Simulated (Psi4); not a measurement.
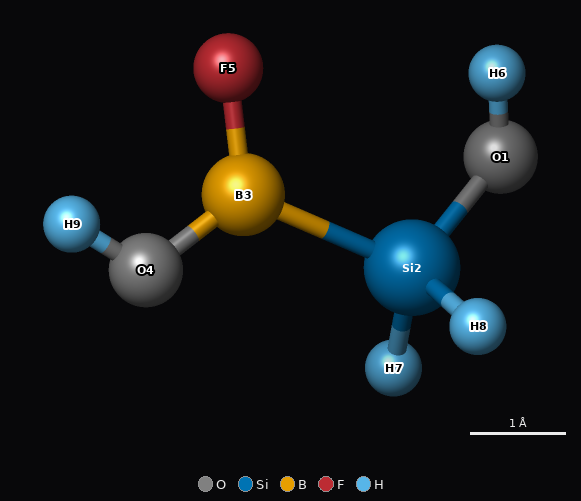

*The structure as given in the input (ball-and-stick view, seen at an oblique angle; atoms are numbered from 1 in the order of the input).*

Bond lengths as drawn: B–F 1.34 Å, B–O 1.35 Å, B–Si 2.04 Å, H–O 0.96 Å, H–Si 1.48 to 1.49 Å and O–Si 1.65 Å.

## Run report: BSiH4O2F, energy and gradient calculation

System: BSiH4O2F, SMILES O[SiH2]B(O)F.
Method: HF/cc-pVTZ, RHF (Psi4 1.11).

The geometry comes from this level: PBE0-D4/def2-TZVP.

**Input file (job.py)**
```python
import psi4

psi4.set_memory('1600 MB')
psi4.set_num_threads(1)
psi4.core.set_output_file('run.log', False)

m = psi4.geometry("""
0 1
O      1.152500     0.650100     1.703000
Si     0.837600    -0.439800     0.500200
B     -0.701500     0.194000    -0.670900
O     -0.968000    -0.381600    -1.859000
F     -1.488500     1.196900    -0.250400
H      0.401000     1.098100     2.092900
H      2.093300    -0.579800    -0.278100
H      0.493300    -1.781600     1.056300
H     -1.731300    -0.002600    -2.311100
units angstrom
symmetry c1
""")

psi4.set_options({
    'basis': 'cc-pVTZ',
    'reference': 'rhf',
    'scf_type': 'df',
    'damping_percentage': 30,
})

E, wfn = psi4.gradient("hf", return_wfn=True)
print('gradient / Eh bohr^-1')
print(E.np.round(6))
print(f'energy = {wfn.energy():.10f} Eh')
for k, v in sorted(psi4.core.scalar_variables().items()):
    print(f'{k:45s} {v:18.10f}')
```

Machine: 1 thread of Intel Xeon (Sapphire Rapids), 16 GiB of memory available, shared host.

Launch command:
```bash
python job.py
```

**The program's output**
```
gradient() will perform analytic gradient computation.

   => Loading Basis Set <=

    Name: CC-PVTZ
    Role: ORBITAL
    Keyword: BASIS

         ---------------------------------------------------------
                                   SCF
                              RHF Reference
                        1 Threads,   1525 MiB Core
         ---------------------------------------------------------

  ==> Geometry <==

    Molecular point group: c1
    Full point group: C1

    Geometry (in Angstrom), charge = 0, multiplicity = 1:

       Center              X                  Y                   Z               Mass
    ------------   -----------------  -----------------  -----------------  -----------------
         O            1.241340135156     0.484263674348     1.703852172507    15.994914619570
         SI           0.926440135156    -0.605636325652     0.501052172507    27.976926534650
         B           -0.612659864844     0.028163674348    -0.670047827493    11.009305360000
         O           -0.879159864844    -0.547436325652    -1.858147827493    15.994914619570
         F           -1.399659864844     1.031063674348    -0.249547827493    18.998403162730
         H            0.489840135156     0.932263674348     2.093752172507     1.007825032230
         H            2.182140135156    -0.745636325652    -0.277247827493     1.007825032230
         H            0.582140135156    -1.947436325652     1.057152172507     1.007825032230
         H           -1.642459864844    -0.168436325652    -2.310247827493     1.007825032230

  Running in c1 symmetry.

  Rotational constants: A =      0.23143  B =      0.07968  C =      0.06091 [cm^-1]
  Rotational constants: A =   6938.05847  B =   2388.71020  C =   1826.06606 [MHz]
  Nuclear repulsion =  215.356529037151603

  Charge       = 0
  Multiplicity = 1
  Electrons    = 48
  Nalpha       = 24
  Nbeta        = 24

  ==> Algorithm <==

  SCF Algorithm Type is DF.
  DIIS enabled.
  MOM disabled.
  Fractional occupation disabled.
  Guess Type is SAD.
  Energy threshold   = 1.00e-08
  Density threshold  = 1.00e-08
  Integral threshold = 1.00e-12

  ==> Primary Basis <==

  Basis Set: CC-PVTZ
    Blend: CC-PVTZ
    Number of shells: 76
    Number of basis functions: 210
    Number of Cartesian functions: 239
    Spherical Harmonics?: true
    Max angular momentum: 3

   => Loading Basis Set <=

    Name: (CC-PVTZ AUX)
    Role: JKFIT
    Keyword: DF_BASIS_SCF

  ==> Integral Setup <==

  DFHelper Memory: AOs need 0.181 GiB; user supplied 1.118 GiB.
  SCF_SUBTYPE=INCORE selected. In-core MEM_DF algorithm will be used.
  Using in-core AOs.

  ==> MemDFJK: Density-Fitted J/K Matrices <==

    J tasked:                   Yes
    K tasked:                   Yes
    wK tasked:                   No
    Memory [MiB]:              1144
    Algorithm:                 Core
    Schwarz Cutoff:           1E-12
    Mask sparsity (%):       7.5646
    Fitting Condition:        1E-10

   => Auxiliary Basis Set <=

  Basis Set: (CC-PVTZ AUX)
    Blend: CC-PVTZ-JKFIT
    Number of shells: 177
    Number of basis functions: 557
    Number of Cartesian functions: 669
    Spherical Harmonics?: true
    Max angular momentum: 4

  Minimum eigenvalue in the overlap matrix is 1.0803396780E-03.
  Reciprocal condition number of the overlap matrix is 1.8937083150E-04.
    Using symmetric orthogonalization.

  ==> Pre-Iterations <==

  SCF Guess: Superposition of Atomic Densities via on-the-fly atomic UHF (no occupation information).

   -------------------------
    Irrep   Nso     Nmo
   -------------------------
     A        210     210
   -------------------------
    Total     210     210
   -------------------------

  ==> Iterations <==

                           Total Energy        Delta E     RMS |[F,P]|

   @DF-RHF iter SAD:  -564.03957557868875   -5.64040e+02   0.00000e+00
   @DF-RHF iter   1:  -565.22128467441803   -1.18171e+00   3.10996e-03 ADIIS/DIIS
   @DF-RHF iter   2:  -565.33534029157067   -1.14056e-01   2.00025e-03 ADIIS/DIIS/DAMP=30%
   @DF-RHF iter   3:  -564.98909454592911    3.46246e-01   3.70403e-04 ADIIS/DIIS/DAMP=30%
   @DF-RHF iter   4:  -565.33028405528819   -3.41190e-01   4.05596e-04 ADIIS/DIIS/DAMP=30%
   @DF-RHF iter   5:  -565.33451224616624   -4.22819e-03   1.45425e-04 ADIIS/DIIS/DAMP=30%
   @DF-RHF iter   6:  -565.36326404683302   -2.87518e-02   6.10220e-05 DIIS/DAMP=30%
   @DF-RHF iter   7:  -565.38228727041803   -1.90232e-02   4.03706e-05 DIIS/DAMP=30%
   @DF-RHF iter   8:  -565.38627675674184   -3.98949e-03   2.31468e-05 DIIS/DAMP=30%
   @DF-RHF iter   9:  -565.38701677737322   -7.40021e-04   8.06379e-06 DIIS/DAMP=30%
   @DF-RHF iter  10:  -565.38970253313698   -2.68576e-03   3.94275e-06 DIIS/DAMP=30%
   @DF-RHF iter  11:  -565.39032340132007   -6.20868e-04   1.10884e-06 DIIS/DAMP=30%
   @DF-RHF iter  12:  -565.39090086600618   -5.77465e-04   5.26811e-07 DIIS/DAMP=30%
   @DF-RHF iter  13:  -565.39106319610949   -1.62330e-04   2.38716e-07 DIIS/DAMP=30%
   @DF-RHF iter  14:  -565.39110030661652   -3.71105e-05   4.69873e-08 DIIS/DAMP=30%
   @DF-RHF iter  15:  -565.39113496661957   -3.46600e-05   3.18254e-08 DIIS/DAMP=30%
   @DF-RHF iter  16:  -565.39113824660444   -3.27998e-06   3.37364e-08 DIIS/DAMP=30%
   @DF-RHF iter  17:  -565.39114497938294   -6.73278e-06   4.56327e-08 DIIS/DAMP=30%
   @DF-RHF iter  18:  -565.39114293288389    2.04650e-06   5.34462e-08 DIIS/DAMP=30%
   @DF-RHF iter  19:  -565.39113712578512    5.80710e-06   3.63847e-08 DIIS/DAMP=30%
   @DF-RHF iter  20:  -565.39113674228702    3.83498e-07   2.17023e-08 DIIS/DAMP=30%
   @DF-RHF iter  21:  -565.39113689198575   -1.49699e-07   9.00759e-09 DIIS/DAMP=30%
   @DF-RHF iter  22:  -565.39113910557205   -2.21359e-06   6.49921e-09 DIIS/DAMP=30%
   @DF-RHF iter  23:  -565.39113941476717   -3.09195e-07   3.76230e-09 DIIS/DAMP=30%
   @DF-RHF iter  24:  -565.39113959528709   -1.80520e-07   1.36415e-09 DIIS/DAMP=30%
   @DF-RHF iter  25:  -565.39113990992837   -3.14641e-07   4.27577e-10 DIIS/DAMP=30%
   @DF-RHF iter  26:  -565.39114009527884   -1.85350e-07   2.47941e-10 DIIS/DAMP=30%
   @DF-RHF iter  27:  -565.39114016560063   -7.03218e-08   2.51729e-10 DIIS/DAMP=30%
   @DF-RHF iter  28:  -565.39114011605250    4.95481e-08   2.48204e-11 DIIS/DAMP=30%
   @DF-RHF iter  29:  -565.39114016110068   -4.50482e-08   3.10258e-11 DIIS/DAMP=30%
   @DF-RHF iter  30:  -565.39114017353052   -1.24298e-08   1.70544e-11 DIIS/DAMP=30%
   @DF-RHF iter  31:  -565.39114016790677    5.62375e-09   1.74439e-11 DIIS/DAMP=30%
  Energy and wave function converged.

  ==> Post-Iterations <==

    Orbital Energies [Eh]
    ---------------------

    Doubly Occupied:

       1A    -68.787118     2A    -26.306444     3A    -20.594335
       4A    -20.554402     5A     -7.677665     6A     -6.133102
       7A     -4.239762     8A     -4.239456     9A     -4.239230
      10A     -1.619404    11A     -1.392441    12A     -1.338976
      13A     -0.805917    14A     -0.760640    15A     -0.747775
      16A     -0.709066    17A     -0.685346    18A     -0.628293
      19A     -0.587325    20A     -0.556452    21A     -0.551110
      22A     -0.544584    23A     -0.458281    24A     -0.426106

    Virtual:

      25A      0.112322    26A      0.124877    27A      0.143980
      28A      0.181744    29A      0.196252    30A      0.212133
      31A      0.239438    32A      0.246829    33A      0.288643
      34A      0.310926    35A      0.330049    36A      0.356971
      37A      0.376269    38A      0.395262    39A      0.432732
      40A      0.454058    41A      0.478723    42A      0.488390
      43A      0.512623    44A      0.554313    45A      0.569271
      46A      0.601260    47A      0.655095    48A      0.671968
      49A      0.701079    50A      0.721472    51A      0.738152
      52A      0.793318    53A      0.794697    54A      0.811344
      55A      0.833223    56A      0.852068    57A      0.869645
      58A      0.886488    59A      0.930934    60A      0.946955
      61A      0.971182    62A      0.997062    63A      1.010879
      64A      1.070834    65A      1.075392    66A      1.082445
      67A      1.101326    68A      1.149461    69A      1.161452
      70A      1.192785    71A      1.205745    72A      1.220464
      73A      1.281073    74A      1.292001    75A      1.304346
      76A      1.343848    77A      1.395639    78A      1.410562
      79A      1.464234    80A      1.482311    81A      1.503913
      82A      1.534719    83A      1.554855    84A      1.567019
      85A      1.580626    86A      1.624587    87A      1.636457
      88A      1.648040    89A      1.691035    90A      1.740250
      91A      1.796191    92A      1.841484    93A      1.857909
      94A      1.876626    95A      1.929079    96A      2.019761
      97A      2.037684    98A      2.061654    99A      2.075636
     100A      2.117092   101A      2.144364   102A      2.194782
     103A      2.234371   104A      2.285896   105A      2.311452
     106A      2.364147   107A      2.388026   108A      2.402991
     109A      2.424994   110A      2.498318   111A      2.587227
     112A      2.600360   113A      2.648680   114A      2.691406
     115A      2.700235   116A      2.798041   117A      2.827975
     118A      2.846478   119A      2.941314   120A      2.986141
     121A      3.021876   122A      3.117863   123A      3.192692
     124A      3.247602   125A      3.280603   126A      3.366795
     127A      3.379425   128A      3.520907   129A      3.532005
     130A      3.556006   131A      3.564424   132A      3.586990
     133A      3.631459   134A      3.637715   135A      3.660924
     136A      3.763284   137A      3.866705   138A      3.923799
     139A      3.925518   140A      3.946265   141A      3.984804
     142A      4.021900   143A      4.029413   144A      4.120750
     145A      4.133805   146A      4.147376   147A      4.147851
     148A      4.201798   149A      4.222043   150A      4.289369
     151A      4.327809   152A      4.341080   153A      4.383845
     154A      4.430418   155A      4.471333   156A      4.499967
     157A      4.565448   158A      4.605548   159A      4.635031
     160A      4.851809   161A      4.884139   162A      4.974875
     163A      4.990167   164A      5.015123   165A      5.296685
     166A      5.410672   167A      5.444661   168A      5.546758
     169A      5.663589   170A      5.703567   171A      5.833710
     172A      5.841077   173A      5.921330   174A      5.922902
     175A      5.968900   176A      6.063932   177A      6.082669
     178A      6.186130   179A      6.938858   180A      6.973560
     181A      7.032123   182A      7.041081   183A      7.054570
     184A      7.079547   185A      7.083706   186A      7.137134
     187A      7.169437   188A      7.199144   189A      7.239972
     190A      7.241544   191A      7.374779   192A      7.406195
     193A      7.492787   194A      7.519434   195A      7.558966
     196A      7.567263   197A      7.603649   198A      7.625842
     199A      7.764799   200A      7.790237   201A      7.878639
     202A      8.304228   203A      8.978305   204A      9.037385
     205A      9.397368   206A      9.533468   207A      9.548771
     208A     11.847396   209A     12.014335   210A     12.702389

    Final Occupation by Irrep:
              A
    DOCC [    24 ]
    NA   [    24 ]
    NB   [    24 ]

  @DF-RHF Final Energy:  -565.39114016790677

   => Energetics <=

    Nuclear Repulsion Energy =            215.3565290371516028
    One-Electron Energy =               -1212.3288809959187802
    Two-Electron Energy =                 431.5812117908603796
    Total Energy =                       -565.3911401679067694

Computation Completed

Properties will be evaluated at   0.000000,   0.000000,   0.000000 [a0]

Properties computed using the SCF density matrix

 Multipole Moments:

 ------------------------------------------------------------------------------------
     Multipole            Electronic (a.u.)      Nuclear  (a.u.)        Total (a.u.)
 ------------------------------------------------------------------------------------

 L = 1.  Multiply by 2.5417464519 to convert [e a0] to [Debye]
 Dipole X            :         -4.2618767            3.4374619           -0.8244148
 Dipole Y            :          2.9602949           -2.8216325            0.1386623
 Dipole Z            :         -1.7371841            1.4127673           -0.3244167
 Magnitude           :                                                    0.8967347

 ------------------------------------------------------------------------------------

	total time  =          6 seconds =       0.10 minutes

         ------------------------------------------------------------
                                   SCF GRAD
         ------------------------------------------------------------

  ==> Geometry <==

    Molecular point group: c1
    Full point group: C1

    Geometry (in Angstrom), charge = 0, multiplicity = 1:

       Center              X                  Y                   Z               Mass
    ------------   -----------------  -----------------  -----------------  -----------------
         O            1.241340135156     0.484263674348     1.703852172507    15.994914619570
         SI           0.926440135156    -0.605636325652     0.501052172507    27.976926534650
         B           -0.612659864844     0.028163674348    -0.670047827493    11.009305360000
         O           -0.879159864844    -0.547436325652    -1.858147827493    15.994914619570
         F           -1.399659864844     1.031063674348    -0.249547827493    18.998403162730
         H            0.489840135156     0.932263674348     2.093752172507     1.007825032230
         H            2.182140135156    -0.745636325652    -0.277247827493     1.007825032230
         H            0.582140135156    -1.947436325652     1.057152172507     1.007825032230
         H           -1.642459864844    -0.168436325652    -2.310247827493     1.007825032230

  Nuclear repulsion =  215.356529037151603

  ==> Basis Set <==

  Basis Set: CC-PVTZ
    Blend: CC-PVTZ
    Number of shells: 76
    Number of basis functions: 210
    Number of Cartesian functions: 239
    Spherical Harmonics?: true
    Max angular momentum: 3

  ==> DFJKGrad: Density-Fitted SCF Gradients <==

    Gradient:                    1
    J tasked:                  Yes
    K tasked:                  Yes
    wK tasked:                  No
    Integrals threads:           1
    Memory [MiB]:             1144
    Schwarz Cutoff:          1E-12
    Fitting Condition:       1E-10

   => Auxiliary Basis Set <=

  Basis Set: (CC-PVTZ AUX)
    Blend: CC-PVTZ-JKFIT
    Number of shells: 177
    Number of basis functions: 557
    Number of Cartesian functions: 669
    Spherical Harmonics?: true
    Max angular momentum: 4

  -Total Gradient:
     Atom            X                  Y                   Z
    ------   -----------------  -----------------  -----------------
       1        0.019411512357    -0.004593699136    -0.003119897146
       2       -0.008481262437     0.000955324991    -0.006375394319
       3        0.009369619202    -0.006110974013     0.004040005882
       4        0.018172971299    -0.014527607813     0.002711810700
       5       -0.006221456621     0.009580308437     0.005494038206
       6       -0.016838667151     0.008733890483     0.007188743182
       7        0.002760597441    -0.000191136652    -0.001245849042
       8       -0.000621443435    -0.003234553268     0.000651343964
       9       -0.017551870655     0.009388446969    -0.009344801418

	total time  =          3 seconds =       0.05 minutes
```

**Standard output**
```
gradient / Eh bohr^-1
[[ 0.019412 -0.004594 -0.00312 ]
 [-0.008481  0.000955 -0.006375]
 [ 0.00937  -0.006111  0.00404 ]
 [ 0.018173 -0.014528  0.002712]
 [-0.006221  0.00958   0.005494]
 [-0.016839  0.008734  0.007189]
 [ 0.002761 -0.000191 -0.001246]
 [-0.000621 -0.003235  0.000651]
 [-0.017552  0.009388 -0.009345]]
energy = -565.3911401679 Eh
CURRENT ENERGY                                   -565.3911401679
CURRENT REFERENCE ENERGY                         -565.3911401679
DD SOLVATION ENERGY                                 0.0000000000
HF KINETIC ENERGY                                 565.1411782600
HF POTENTIAL ENERGY                             -1130.5323184279
HF TOTAL ENERGY                                  -565.3911401679
HF VIRIAL RATIO                                     2.0004422999
NUCLEAR REPULSION ENERGY                          215.3565290372
ONE-ELECTRON ENERGY                             -1212.3288809959
PCM POLARIZATION ENERGY                             0.0000000000
PE ENERGY                                           0.0000000000
SCF ITERATION ENERGY                             -565.3911401679
SCF ITERATIONS                                     31.0000000000
SCF TOTAL ENERGY                                 -565.3911401679
TWO-ELECTRON ENERGY                               431.5812117909
```

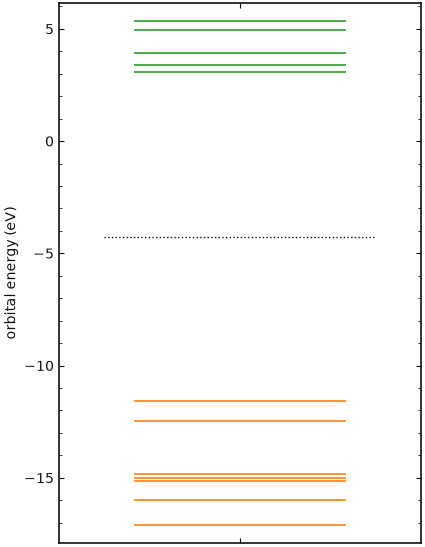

*Orbital energies near the frontier; the dotted line parts filled from empty levels, and levels within 0.02 eV of each other stand side by side.*

Highest filled −11.59 eV, lowest empty 3.06 eV, 14.65 eV apart.

**Results in brief**

| quantity | value |
| --- | --- |
| outcome | converged |
| total energy | −565.391140 hartree |
| basis functions | 210 |
| largest force | 1.204 eV/Å |
| HOMO | −11.59 eV |
| LUMO | 3.06 eV |
| dipole moment | 2.28 D |
| wall time | 11 s |
| peak memory | 0.49 GiB |
